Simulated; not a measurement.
Geometry relaxation, with input and output: GaNH3

System: GaNH3, multiplicity 2, SMILES [NH2][GaH].
Method: PBE0/def2-SVP, UKS.

The geometry comes from this level: PBE0-D4/def2-TZVP. Figures and captions count atoms from 1; the log counts them from 0 in places.

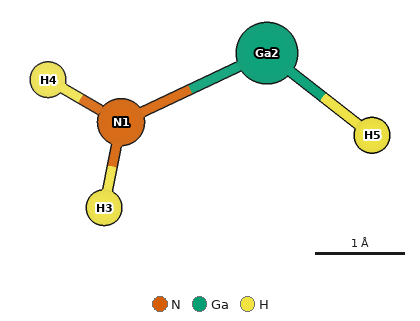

*The starting structure (ball-and-stick view, seen at a tilt; atoms are numbered from 1 in the order of the input). Sticks mark near contacts.*

The input:
```yaml
basis:
  gaussian: {orbitals: def2-SVP}
crystal:
  periodic: [false, false, false]
  atoms:
    - {symbol: N, position_ang: [-0.211900, -0.684000, 0.064700]}
    - {symbol: Ga, position_ang: [0.815500, 0.782900, 0.417000]}
    - {symbol: H, position_ang: [-0.946800, -0.701300, -0.625100]}
    - {symbol: H, position_ang: [-0.115200, -1.569300, 0.532000]}
    - {symbol: H, position_ang: [0.508200, 2.097900, -0.430100]}
magnetization: {spin_polarized: true, initial_magnetization: 1}
hamiltonian: {xc: {name: PBE0}}
relax: {}
```

Hardware: 1 thread of Arm Neoverse V1, 24 GiB of memory available, shared host.

Launch command:
```bash
dft run molecule.yaml --threads 1 --pin off --max-ram 3480MiB --events-out events.jsonl --progress --plain --runs-dir runs
```

The program's output:
```
The last accepted step is kept in runs//last_step.txt (removed where the run ends without a failure and the disk answers)
Functional definition: PBE0
  name "PBE0"
  parameter a = 0.25
  parameter kappa = 0.804
  parameter beta = 0.06672455060314922
  exchange = (1 - a)*pbe_x(kappa = kappa, mu = beta*pi^2/3) + a*exact_x
  correlation = pbe_c(beta = beta)
661 factors; integrals over basis functions are off by at most 3.0e-4 eV
mean field evaluation 1: about -53892.9661 eV, gradient 4.0e1 eV
mean field evaluation 2: about -53864.9713 eV, gradient 7.7e1 eV
mean field evaluation 4: about -53899.4650 eV, gradient 2.4e0 eV
mean field evaluation 8: about -53899.4911 eV, gradient 2.8e-2 eV
mean field evaluation 16: about -53899.4912 eV, gradient 2.3e-5 eV
mean field -53899.49116306 eV, -1980.7697658550 hartree, gradient 2.3e-5 eV, S^2 0.753424; 0 other end points of the search recorded, 0 dependent functions left out
the calculation of the forces begins
reference -53899.49118869 eV, -1980.7697667970 hartree; 21, 20 occupied and 40, 41 virtual orbitals, 661 factors
relax step   1: F+E_penalty+E_count = -53899.49116306 eV  Δ(F+E_penalty+E_count) = +0.000e0 eV  max|allowed force component| = 3.818e-1 eV/Å  Δτ_max = 0.0000 Å  (28 SCF iters, accepted)
these checks for a lower state are left out or cut short: starts, cluster_reference, orbital_swaps, neighbouring_geometries, increment
661 factors; integrals over basis functions are off by at most 3.1e-4 eV
mean field -53899.49354965 eV, -1980.7698535608 hartree, gradient 1.9e-5 eV, S^2 0.753448; 0 other end points of the search recorded, 0 dependent functions left out
the calculation of the forces begins
reference -53899.49357531 eV, -1980.7698545037 hartree; 21, 20 occupied and 40, 41 virtual orbitals, 661 factors
relax step   2: F+E_penalty+E_count = -53899.49354965 eV  Δ(F+E_penalty+E_count) = -2.387e-3 eV  max|allowed force component| = 1.104e-1 eV/Å  Δτ_max = 0.0049 Å  (26 SCF iters, accepted)
these checks for a lower state are left out or cut short: starts, cluster_reference, orbital_swaps, neighbouring_geometries, increment
661 factors; integrals over basis functions are off by at most 3.2e-4 eV
mean field -53899.49372738 eV, -1980.7698600921 hartree, gradient 7.7e-5 eV, S^2 0.753453; 0 other end points of the search recorded, 0 dependent functions left out
the calculation of the forces begins
reference -53899.49375305 eV, -1980.7698610355 hartree; 21, 20 occupied and 40, 41 virtual orbitals, 661 factors
relax step   3: F+E_penalty+E_count = -53899.49372738 eV  Δ(F+E_penalty+E_count) = -1.777e-4 eV  max|allowed force component| = 2.093e-2 eV/Å  Δτ_max = 0.0013 Å  (22 SCF iters, accepted)
these checks for a lower state are left out or cut short: starts, cluster_reference, orbital_swaps, neighbouring_geometries, increment
661 factors; integrals over basis functions are off by at most 3.2e-4 eV
mean field evaluation 32: about -53899.4938 eV, gradient 2.6e-5 eV
mean field -53899.49375219 eV, -1980.7698610041 hartree, gradient 2.6e-5 eV, S^2 0.753456; 0 other end points of the search recorded, 0 dependent functions left out
the calculation of the forces begins
reference -53899.49377787 eV, -1980.7698619475 hartree; 21, 20 occupied and 40, 41 virtual orbitals, 661 factors
relax step   4: F+E_penalty+E_count = -53899.49375219 eV  Δ(F+E_penalty+E_count) = -2.482e-5 eV  max|allowed force component| = 1.517e-3 eV/Å  Δτ_max = 0.0013 Å  (22 SCF iters, accepted)
```

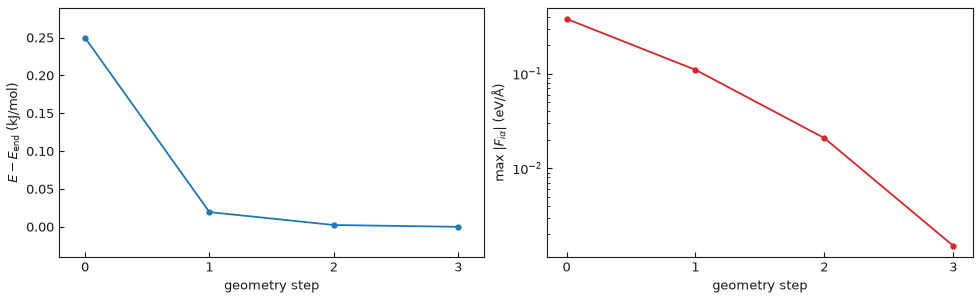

*Progress of the relaxation, step by step (the first geometry is step 0 here and step 1 in the log).*

N1 moves most after the best rigid fit: 0.005 Å. Largest moves by element: N 0.005 Å, H 0.005 Å, Ga 0.004 Å. Distances before and after: N1–H4 1.006 → 1.013 Å, N1–H3 1.008 → 1.015 Å. Over 3 geometry steps the energy falls by 0.25 kJ/mol. Largest force component: 0.38 eV/Å at the start, 0.0015 eV/Å at the end. (Atoms are counted from 1 in the order of the input.)

```
661 factors; integrals over basis functions are off by at most 3.2e-4 eV
mean field -53899.49375219 eV, -1980.7698610041 hartree, gradient 2.6e-5 eV, S^2 0.753456; 1 other end points of the search recorded, 0 dependent functions left out
the calculation of the forces begins
reference -53899.49377787 eV, -1980.7698619475 hartree; 21, 20 occupied and 40, 41 virtual orbitals, 661 factors
Total energy: -53899.49377787 eV, -1980.7698619475 hartree
Atom 0 at    -0.209081    -0.679744     0.065609 Å, force    -0.000483    -0.001517     0.000218 eV/Å
Atom 1 at     0.818020     0.783552     0.419839 Å, force    -0.000782     0.000803    -0.001133 eV/Å
Atom 2 at    -0.949954    -0.700221    -0.628152 Å, force    -0.000295     0.001302    -0.000867 eV/Å
Atom 3 at    -0.115367    -1.573557     0.533047 Å, force     0.000839    -0.001077     0.001274 eV/Å
Atom 4 at     0.506182     2.096170    -0.431843 Å, force     0.000719     0.000489     0.000509 eV/Å
Dipole moment:    -0.131619    -0.231290    -0.026806 e Å
```

Trajectory as extended XYZ (Å, eV, eV/Å), 4 frames, from step=1 to step=4:
```
5
Properties=species:S:1:pos:R:3:forces:R:3 step=1 energy=-53899.49116
N    -0.2119   -0.6840    0.0647    0.2471   0.3818   0.0726
Ga    0.8155    0.7829    0.4170   -0.0174  -0.0590   0.0094
H    -0.9468   -0.7013   -0.6251   -0.2419  -0.0249  -0.2184
H    -0.1152   -1.5693    0.5320    0.0217  -0.3048   0.1490
H     0.5082    2.0979   -0.4301   -0.0095   0.0069  -0.0126
5
Properties=species:S:1:pos:R:3:forces:R:3 step=2 energy=-53899.49355
N    -0.2106   -0.6812    0.0654    0.0789   0.1104   0.0275
Ga    0.8176    0.7829    0.4195   -0.0127  -0.0217  -0.0028
H    -0.9492   -0.6986   -0.6284   -0.0558  -0.0215  -0.0436
H    -0.1140   -1.5725    0.5336   -0.0098  -0.0711   0.0210
H     0.5061    2.0955   -0.4317   -0.0006   0.0039  -0.0022
5
Properties=species:S:1:pos:R:3:forces:R:3 step=3 energy=-53899.49373
N    -0.2094   -0.6806    0.0652    0.0152   0.0209   0.0061
Ga    0.8177    0.7832    0.4195   -0.0039  -0.0046  -0.0015
H    -0.9501   -0.6992   -0.6287   -0.0014  -0.0128   0.0041
H    -0.1146   -1.5735    0.5341   -0.0102  -0.0030  -0.0088
H     0.5062    2.0963   -0.4317    0.0003  -0.0004   0.0002
5
Properties=species:S:1:pos:R:3:forces:R:3 step=4 energy=-53899.49375
N    -0.2091   -0.6797    0.0656   -0.0005  -0.0015   0.0002
Ga    0.8180    0.7836    0.4198   -0.0008   0.0008  -0.0011
H    -0.9500   -0.7002   -0.6282   -0.0003   0.0013  -0.0009
H    -0.1154   -1.5736    0.5330    0.0008  -0.0011   0.0013
H     0.5062    2.0962   -0.4318    0.0007   0.0005   0.0005
```

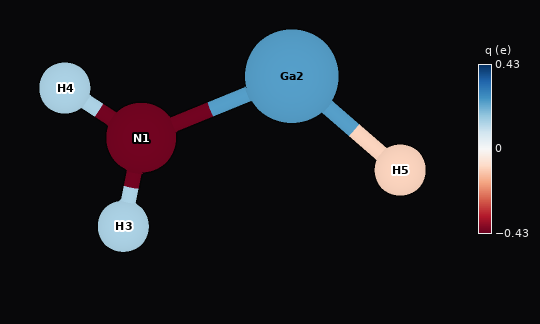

*Mulliken charges, as the colour of each atom (ball-and-stick view, seen on its broad side; atoms are numbered from 1 in the order of the input).*

By element: N −0.41, Ga +0.24 and H −0.09 to +0.14 e.

Results in brief:

| quantity | value |
| --- | --- |
| outcome | converged |
| total energy | −1980.769862 hartree |
| basis functions | 61 |
| largest force | 0.002 eV/Å |
| ⟨S²⟩ | 0.753 |
| SCF solution under orbital rotations | stable |
| dipole moment | 1.28 D |
| wall time | 14 s |
| peak memory | 0.15 GiB |
